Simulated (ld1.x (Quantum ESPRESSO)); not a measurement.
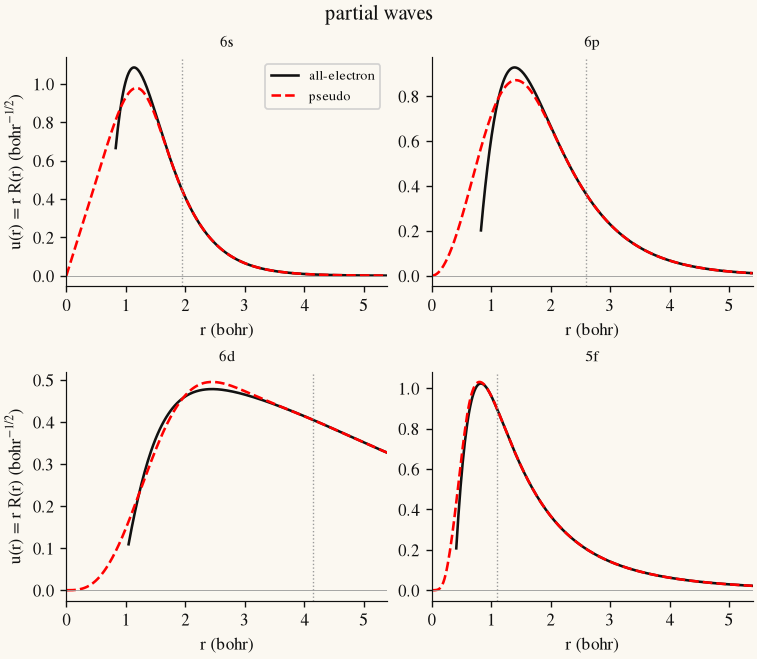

Fig. 1: Partial waves u(r) = r R(r), all-electron (solid) and pseudo (dashed). Dotted lines mark the matching radii. The innermost oscillations of some all-electron curves aren't drawn. Pseudo-waves: 6s has no node; 6p has no node; 6d has no node; 5f has no node.

**Pseudopotential generation for Fm (part 1 of 2)**

- system: fermium (Fm, Z = 100), core [Xe] 4f14 5d10, reference valence 5f12 6s2 6p6 6d0 7s2 7p0, valence charge 22.
- method: TM potential, PBE, scalar-relativistic, made with ld1.x (Quantum ESPRESSO) 7.5

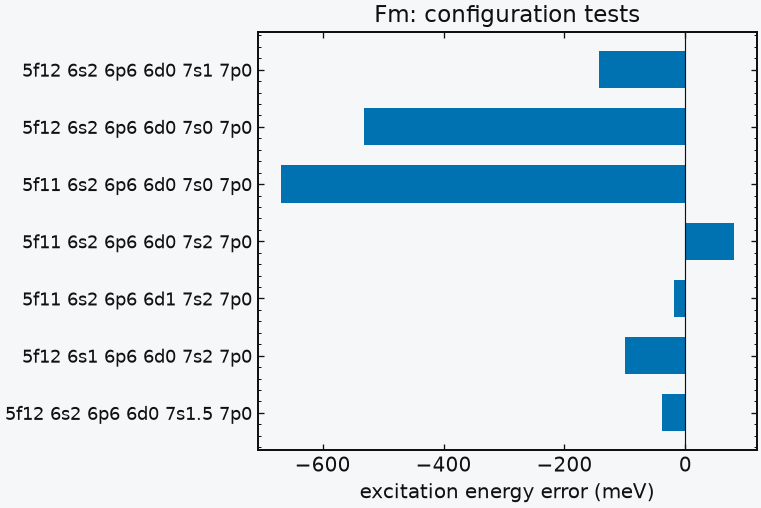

Fig. 2: Errors, all-electron minus pseudo, of the energies of valence configurations relative to the unpolarised reference 5f12 6s2 6p6 6d0 7s2 7p0.

- Worst configuration: 5f11 6s2 6p6 6d0 7s0 7p0 (charge +3): the error is -670 meV on an all-electron energy of +46.53 eV relative to the reference, or 1.4 %.
- Errors in meV: 5f12 6s2 6p6 6d0 7s1 7p0: -143; 5f12 6s2 6p6 6d0 7s0 7p0: -531; 5f11 6s2 6p6 6d0 7s0 7p0: -670; 5f11 6s2 6p6 6d0 7s2 7p0: +80; 5f11 6s2 6p6 6d1 7s2 7p0: -19; 5f12 6s1 6p6 6d0 7s2 7p0: -100; 5f12 6s2 6p6 6d0 7s1.5 7p0: -39.
- Configurations within 10 meV and within 50 meV: 0 and 2 of 7.

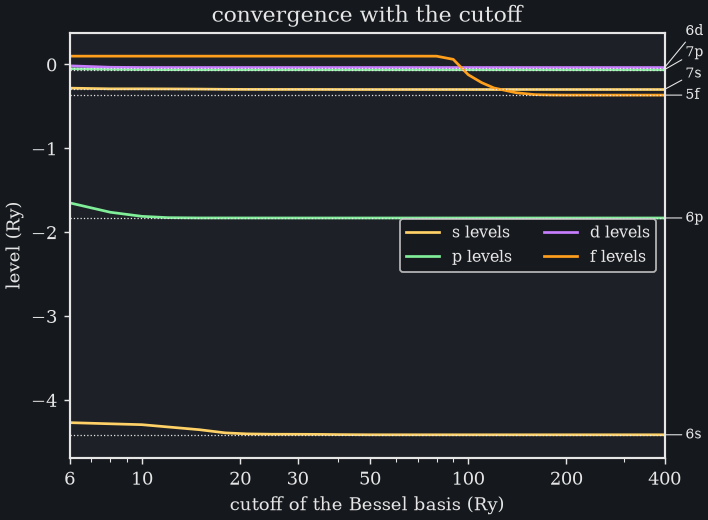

Fig. 3: The pseudo-atom Hamiltonian at the reference potential is diagonalised in spherical Bessel functions (20 bohr box) up to the cutoff. Curves: the lowest levels of each channel that holds a bound state. Dotted lines: the all-electron valence levels.

- Ghost states: no ghost state below the valence levels in the s, p, d, f channels. The curves of the valence states settle on the dotted lines.
- All-electron valence levels: 6s: -4.4 Ry; 7s: -0.30 Ry; 6p: -1.83 Ry; 7p: -0.06 Ry; 6d: -0.04 Ry; 5f: -0.37 Ry.

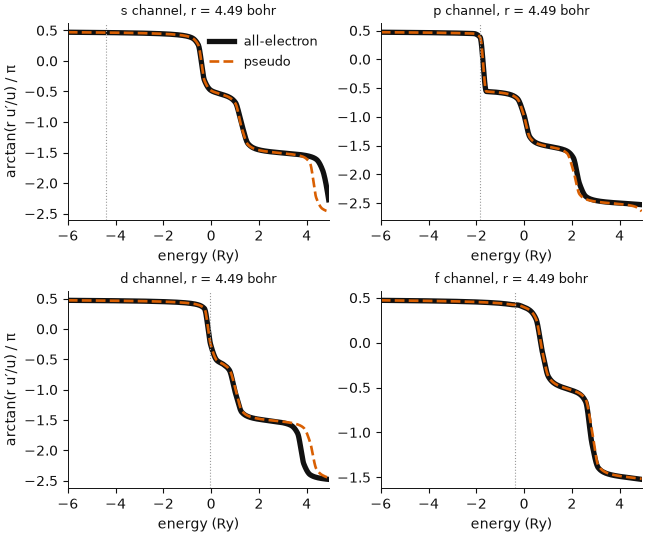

Fig. 4: Unwrapped phase arctan(r u′/u) in units of π against energy, all-electron (solid) and pseudo (dashed); the pseudo phase is matched to the all-electron one at the reference energy. Here u = r R(r). A near-vertical step is a level narrower than the spacing of the points behind the curves. The dotted line marks the reference energy of the channel.

- Ghost states: Going away from the reference energies, the phases part by more than π/2 in: s at about 4.3 Ry (above its reference energy, pseudo phase lower); d at about 3.8 Ry (above its reference energy, pseudo phase higher). Such a step is either a state that only one of the two atoms has or an ordinary level shifted in energy. The separate test gives: no ghost state below the valence levels in the s, p, d, f channels.
- Range over which the phases agree within 0.05 rad: s: up to about 1.0 Ry; p: up to about -0.0 Ry; d: up to about 0.8 Ry; f: up to about 2.5 Ry.

These pictures come from the run below.

Input file:
```
 &input
   title='Fm', zed=100., rel=1, dft='PBE', iswitch=3,
   config='[Rn] 5f12 6d0 7s2 7p0',
   nld=4, rlderiv=4.50, eminld=-6.0, emaxld=5.0, deld=0.02
 /
 &inputp
   pseudotype=2, tm=.true., lloc=-1, rcloc=1.95,
   nlcc=.true., new_core_ps=.true., rcore=0.90,
   file_pseudopw='Fm.UPF', file_wfcaegen='ae.wfc', file_wfcncgen='nc.wfc', file_beta='beta', file_chi='chi'
 /
4
6S  1  0   2.00   0.00  1.95  1.95  0.0
6P  2  1   6.00   0.00  2.60  2.60  0.0
6D  3  2   0.00   0.00  4.15  4.15  0.0
5F  4  3  12.00   0.00  1.10  1.10  0.0
 &test
   configts(1)='5f12 6s2 6p6 6d0 7s2 7p0'
 /
```

Input of the test run:
```
 &input
   title='Fm', zed=100., rel=1, dft='PBE', iswitch=2,
   config='[Rn] 5f12 6d0 7s2 7p0'
 /
 &test
   file_pseudo='Fm.UPF', nconf=8,
   configts(1)='5f12 6s2 6p6 6d0 7s2 7p0',
   configts(2)='5f12 6s2 6p6 6d0 7s1 7p0',
   configts(3)='5f12 6s2 6p6 6d0 7s0 7p0',
   configts(4)='5f11 6s2 6p6 6d0 7s0 7p0',
   configts(5)='5f11 6s2 6p6 6d0 7s2 7p0',
   configts(6)='5f11 6s2 6p6 6d1 7s2 7p0',
   configts(7)='5f12 6s1 6p6 6d0 7s2 7p0',
   configts(8)='5f12 6s2 6p6 6d0 7s1.5 7p0'
 /
```

Command:
```bash
ld1.x < Fm.in > Fm.out
```

Log:
```
     Program LD1 v.7.5
     --------------------------- All-electron run ----------------------------

     Fm
     scalar relativistic calculation

     atomic number is100.00
     dft =PBE   lsd =0 sic =0 latt =0  beta=0.20 tr2=1.0E-14
     Exchange-correlation= PBE
                           (   1   4   3   4   0   0   0)
     mesh =1297 r(mesh) =  98.97129 a.u. xmin = -7.00 dx = 0.01250
     1 Ry =  13.60569312 eV, c = 137.03599908

     n l     nl                  e(Ry)          e(Ha)          e(eV)
     1 0     1S 1( 2.00)    -10509.8532     -5254.9266   -142993.8368
     2 0     2S 1( 2.00)     -2030.6744     -1015.3372    -27628.7322
     2 1     2P 1( 6.00)     -1627.5269      -813.7635    -22143.6319
     3 0     3S 1( 2.00)      -525.8527      -262.9264     -7154.5908
     3 1     3P 1( 6.00)      -416.2129      -208.1065     -5662.8656
     4 0     4S 1( 2.00)      -140.1644       -70.0822     -1907.0334
     4 1     4P 1( 6.00)      -104.5378       -52.2689     -1422.3093
     3 2     3D 1(10.00)      -334.1203      -167.0602     -4545.9385
     5 0     5S 1( 2.00)       -32.1369       -16.0684      -437.2442
     5 1     5P 1( 6.00)       -20.7337       -10.3668      -282.0962
     4 2     4D 1(10.00)       -73.2587       -36.6294      -996.7358
     6 0     6S 1( 2.00)        -4.4148        -2.2074       -60.0671
     5 2     5D 1(10.00)       -10.0318        -5.0159      -136.4889
     4 3     4F 1(14.00)       -41.6250       -20.8125      -566.3366
     6 1     6P 1( 6.00)        -1.8300        -0.9150       -24.8984
     5 3     5F 1(12.00)        -0.3652        -0.1826        -4.9692
     6 2     6D 1( 0.00)        -0.0364        -0.0182        -0.4950
     7 0     7S 1( 2.00)        -0.2974        -0.1487        -4.0463
     7 1     7P 1( 0.00)        -0.0610        -0.0305        -0.8300

     final scf error:  6.6E-15 reached in  34 iterations

     Etot =  -69467.297761 Ry,  -34733.648880 Ha, -945150.735419 eV

     Ekin =   85380.301845 Ry,   42690.150923 Ha, 1161658.185653 eV
     Encl = -179280.701830 Ry,  -89640.350915 Ha,-2439238.211980 eV
     Eh   =   25534.995934 Ry,   12767.497967 Ha,  347421.318572 eV
     Exc  =   -1101.893709 Ry,    -550.946855 Ha,  -14992.027663 eV

     normalization and overlap integrals

     s(1S/1S) =  1.000000  <r> =   0.0120  <r2> =    0.0002  r(max) =   0.0069
     s(2S/2S) =  1.000000  <r> =   0.0502  <r2> =    0.0030  r(max) =   0.0421
     s(2P/2P) =  1.000000  <r> =   0.0481  <r2> =    0.0028  r(max) =   0.0372
     s(3S/3S) =  1.000000  <r> =   0.1299  <r2> =    0.0194  r(max) =   0.1203
     s(3P/3P) =  1.000000  <r> =   0.1364  <r2> =    0.0216  r(max) =   0.1249
     s(4S/4S) =  1.000000  <r> =   0.2790  <r2> =    0.0878  r(max) =   0.2678
     s(4P/4P) =  1.000000  <r> =   0.3047  <r2> =    0.1054  r(max) =   0.2886
     s(3D/3D) =  1.000000  <r> =   0.1247  <r2> =    0.0181  r(max) =   0.1023
     s(5S/5S) =  1.000000  <r> =   0.5660  <r2> =    0.3581  r(max) =   0.5392
     s(5P/5P) =  1.000000  <r> =   0.6433  <r2> =    0.4644  r(max) =   0.6110
     s(4D/4D) =  1.000000  <r> =   0.3149  <r2> =    0.1139  r(max) =   0.2922
     s(6S/6S) =  1.000000  <r> =   1.2506  <r2> =    1.7501  r(max) =   1.1415
     s(5D/5D) =  1.000000  <r> =   0.7433  <r2> =    0.6274  r(max) =   0.6753
     s(4F/4F) =  1.000000  <r> =   0.3047  <r2> =    0.1078  r(max) =   0.2484
     s(6P/6P) =  1.000000  <r> =   1.6105  <r2> =    2.9378  r(max) =   1.3942
     s(5F/5F) =  1.000000  <r> =   1.1241  <r2> =    1.5943  r(max) =   0.8248
     s(6D/6D) =  1.000000  <r> =   4.3040  <r2> =   24.5972  r(max) =   2.4469
     s(7S/7S) =  1.000000  <r> =   3.8498  <r2> =   16.9358  r(max) =   3.1814
     s(7P/7P) =  1.000000  <r> =   6.4073  <r2> =   47.8394  r(max) =   5.0522

     ------------------------ End of All-electron run ------------------------

     --------------------- Generating NC pseudopotential ---------------------

      Generating local potential from pseudized AE potential:
      Matching radius rcloc =   1.9500

      Local pseudo, rcloc= 1.954 Estimated cut-off energy=     6.65 Ry

      Computing core charge for nlcc:

       r > 0.90 : true rho core
      Core charge pseudized with two Bessel functions
      Integrated core pseudo-charge :  32.45

      Wfc   6S  rcut= 1.954  Using Troullier-Martins method

      Wfc   6P  rcut= 2.572  Using Troullier-Martins method

      Wfc   6D  rcut= 4.136  Using Troullier-Martins method

      Wfc   5F  rcut= 1.099  Using Troullier-Martins method

     ------------------- End of pseudopotential generation -------------------

     --------------------------- All-electron run ----------------------------

     Fm
     scalar relativistic calculation

     atomic number is100.00
     dft =PBE   lsd =0 sic =0 latt =0  beta=0.20 tr2=1.0E-14
     Exchange-correlation= PBE
                           (   1   4   3   4   0   0   0)
     mesh =1297 r(mesh) =  98.97129 a.u. xmin = -7.00 dx = 0.01250
     1 Ry =  13.60569312 eV, c = 137.03599908

     n l     nl                  e(Ry)          e(Ha)          e(eV)
     1 0     1S 1( 2.00)    -10509.8532     -5254.9266   -142993.8368
     2 0     2S 1( 2.00)     -2030.6744     -1015.3372    -27628.7322
     2 1     2P 1( 6.00)     -1627.5269      -813.7635    -22143.6319
     3 0     3S 1( 2.00)      -525.8527      -262.9264     -7154.5908
     3 1     3P 1( 6.00)      -416.2129      -208.1065     -5662.8656
     4 0     4S 1( 2.00)      -140.1644       -70.0822     -1907.0334
     4 1     4P 1( 6.00)      -104.5378       -52.2689     -1422.3093
     3 2     3D 1(10.00)      -334.1203      -167.0602     -4545.9385
     5 0     5S 1( 2.00)       -32.1369       -16.0684      -437.2442
     5 1     5P 1( 6.00)       -20.7337       -10.3668      -282.0962
     4 2     4D 1(10.00)       -73.2587       -36.6294      -996.7358
     6 0     6S 1( 2.00)        -4.4148        -2.2074       -60.0671
     5 2     5D 1(10.00)       -10.0318        -5.0159      -136.4889
     4 3     4F 1(14.00)       -41.6250       -20.8125      -566.3366
     6 1     6P 1( 6.00)        -1.8300        -0.9150       -24.8984
     5 3     5F 1(12.00)        -0.3652        -0.1826        -4.9692
     6 2     6D 1( 0.00)        -0.0364        -0.0182        -0.4950
     7 0     7S 1( 2.00)        -0.2974        -0.1487        -4.0463
     7 1     7P 1( 0.00)        -0.0610        -0.0305        -0.8300

     final scf error:  6.6E-15 reached in  34 iterations

     Etot =  -69467.297761 Ry,  -34733.648880 Ha, -945150.735419 eV

     Ekin =   85380.301845 Ry,   42690.150923 Ha, 1161658.185653 eV
     Encl = -179280.701830 Ry,  -89640.350915 Ha,-2439238.211980 eV
     Eh   =   25534.995934 Ry,   12767.497967 Ha,  347421.318572 eV
     Exc  =   -1101.893709 Ry,    -550.946855 Ha,  -14992.027663 eV

     normalization and overlap integrals

     s(1S/1S) =  1.000000  <r> =   0.0120  <r2> =    0.0002  r(max) =   0.0069
     s(2S/2S) =  1.000000  <r> =   0.0502  <r2> =    0.0030  r(max) =   0.0421
     s(2P/2P) =  1.000000  <r> =   0.0481  <r2> =    0.0028  r(max) =   0.0372
     s(3S/3S) =  1.000000  <r> =   0.1299  <r2> =    0.0194  r(max) =   0.1203
     s(3P/3P) =  1.000000  <r> =   0.1364  <r2> =    0.0216  r(max) =   0.1249
     s(4S/4S) =  1.000000  <r> =   0.2790  <r2> =    0.0878  r(max) =   0.2678
     s(4P/4P) =  1.000000  <r> =   0.3047  <r2> =    0.1054  r(max) =   0.2886
     s(3D/3D) =  1.000000  <r> =   0.1247  <r2> =    0.0181  r(max) =   0.1023
     s(5S/5S) =  1.000000  <r> =   0.5660  <r2> =    0.3581  r(max) =   0.5392
     s(5P/5P) =  1.000000  <r> =   0.6433  <r2> =    0.4644  r(max) =   0.6110
     s(4D/4D) =  1.000000  <r> =   0.3149  <r2> =    0.1139  r(max) =   0.2922
     s(6S/6S) =  1.000000  <r> =   1.2506  <r2> =    1.7501  r(max) =   1.1415
     s(5D/5D) =  1.000000  <r> =   0.7433  <r2> =    0.6274  r(max) =   0.6753
     s(4F/4F) =  1.000000  <r> =   0.3047  <r2> =    0.1078  r(max) =   0.2484
     s(6P/6P) =  1.000000  <r> =   1.6105  <r2> =    2.9378  r(max) =   1.3942
     s(5F/5F) =  1.000000  <r> =   1.1241  <r2> =    1.5943  r(max) =   0.8248
     s(6D/6D) =  1.000000  <r> =   4.3040  <r2> =   24.5972  r(max) =   2.4469
     s(7S/7S) =  1.000000  <r> =   3.8498  <r2> =   16.9358  r(max) =   3.1814
     s(7P/7P) =  1.000000  <r> =   6.4073  <r2> =   47.8394  r(max) =   5.0522

     ------------------------ End of All-electron run ------------------------

     Computing logarithmic derivative in   4.48662
     Computing logarithmic derivative in   4.48662
     Computing the partial wave expansion
     R is outside the sphere for l=    0 j= 0.00
     R is outside the sphere for l=    1 j= 0.00
     R is outside the sphere for l=    2 j= 0.00
     R is outside the sphere for l=    3 j= 0.00

     ---------------------- Testing the pseudopotential ----------------------

     Fm
     scalar relativistic calculation

     atomic number is100.00   valence charge is 22.00
     dft =PBE   lsd =0 sic =0 latt =0  beta=0.20 tr2=1.0E-14
     mesh =1297 r(mesh) =  98.97129 xmin = -7.00 dx = 0.01250

     n l     nl             e AE (Ry)        e PS (Ry)    De AE-PS (Ry)
     4 3     5F   1(12.00)       -0.36523       -0.36514       -0.00009
     1 0     6S   1( 2.00)       -4.41485       -4.41485       -0.00000
     2 1     6P   1( 6.00)       -1.83000       -1.83000        0.00000
     3 2     6D   1( 0.00)       -0.03638       -0.03638       -0.00000
     2 0     7S   1( 2.00)       -0.29739       -0.29843        0.00103
     3 1     7P   1( 0.00)       -0.06100       -0.06271        0.00171

     eps = 2.8E-15  iter = 14

     Etot =  -69467.297761 Ry,  -34733.648880 Ha, -945150.735419 eV
     Etotps =  -438.845615 Ry,    -219.422808 Ha,   -5970.798769 eV

     Ekin =     240.281000 Ry,     120.140500 Ha,    3269.189545 eV
     Encl =    -717.855863 Ry,    -358.927931 Ha,   -9766.926575 eV
     Ehrt =     310.345361 Ry,     155.172680 Ha,    4222.463739 eV
     Ecxc =    -154.342887 Ry,     -77.171444 Ha,   -2099.941959 eV
     (Ecc =    -109.328060 Ry,     -54.664030 Ha,   -1487.484038 eV)
     Epseu=    -117.273226 Ry,     -58.636613 Ha,   -1595.583519 eV

     ---------------------- End of pseudopotential test ----------------------
```

Output of the test run (extracts):
```
     ---------------------- Testing the pseudopotential ----------------------

     Fm
     scalar relativistic calculation

     atomic number is100.00   valence charge is 22.00
     dft =PBE   lsd =0 sic =0 latt =0  beta=0.20 tr2=1.0E-14
     mesh =1297 r(mesh) =  98.97129 xmin = -7.00 dx = 0.01250

     n l     nl             e AE (Ry)        e PS (Ry)    De AE-PS (Ry)
     4 3     5F   1(12.00)       -0.36523       -0.36514       -0.00009
     1 0     6S   1( 2.00)       -4.41485       -4.41484       -0.00000
     2 1     6P   1( 6.00)       -1.83000       -1.83000        0.00000
     3 2     6D   1( 0.00)       -0.03638       -0.03638       -0.00000
     2 0     7S   1( 2.00)       -0.29739       -0.29843        0.00103
     3 1     7P   1( 0.00)       -0.06100       -0.06271        0.00171

     eps = 3.7E-15  iter = 14

     Etot =  -69467.297761 Ry,  -34733.648881 Ha, -945150.735424 eV
     Etotps =  -438.845615 Ry,    -219.422808 Ha,   -5970.798766 eV

     Ekin =     240.281000 Ry,     120.140500 Ha,    3269.189549 eV
     Encl =    -717.855863 Ry,    -358.927931 Ha,   -9766.926573 eV
     Ehrt =     310.345361 Ry,     155.172680 Ha,    4222.463737 eV
     Ecxc =    -154.342887 Ry,     -77.171444 Ha,   -2099.941959 eV
     (Ecc =    -109.328060 Ry,     -54.664030 Ha,   -1487.484038 eV)
     Epseu=    -117.273226 Ry,     -58.636613 Ha,   -1595.583520 eV

     ---------------------- End of pseudopotential test ----------------------

     ---------------------- Testing the pseudopotential ----------------------

     Fm
     scalar relativistic calculation

     atomic number is100.00   valence charge is 22.00
     dft =PBE   lsd =0 sic =0 latt =0  beta=0.20 tr2=1.0E-14
     mesh =1297 r(mesh) =  98.97129 xmin = -7.00 dx = 0.01250

     n l     nl             e AE (Ry)        e PS (Ry)    De AE-PS (Ry)
     4 3     5F   1(12.00)       -0.86707       -0.87593        0.00886  !
     1 0     6S   1( 2.00)       -4.91995       -4.92784        0.00788  !
     2 1     6P   1( 6.00)       -2.33375       -2.34098        0.00723  !
     3 2     6D   1( 0.00)       -0.45709       -0.47068        0.01359  !
     2 0     7S   1( 1.00)       -0.70329       -0.72286        0.01957  !
     3 1     7P   1( 0.00)       -0.37777       -0.40344        0.02566  !

     eps = 7.0E-15  iter = 11

     Etot =  -69466.802754 Ry,  -34733.401377 Ha, -945144.000502 eV
     Etotps =  -438.340126 Ry,    -219.170063 Ha,   -5963.921243 eV
     dEtot_ae =       0.495008 Ry
     dEtot_ps =       0.505489 Ry,   Delta E=      -0.010481 Ry

     Ekin =     240.638102 Ry,     120.319051 Ha,    3274.048166 eV
     Encl =    -706.672386 Ry,    -353.336193 Ha,   -9614.767624 eV
     Ehrt =     299.426426 Ry,     149.713213 Ha,    4073.904067 eV
     Ecxc =    -153.940105 Ry,     -76.970053 Ha,   -2094.461829 eV
     (Ecc =    -109.328060 Ry,     -54.664030 Ha,   -1487.484038 eV)
     Epseu=    -117.792163 Ry,     -58.896082 Ha,   -1602.644023 eV

     ---------------------- End of pseudopotential test ----------------------
```

(Continued in part 2.) Outcome of the run: generated.

Timing: the run behind this took 2.1 s of wall time on one thread (processor not recorded).
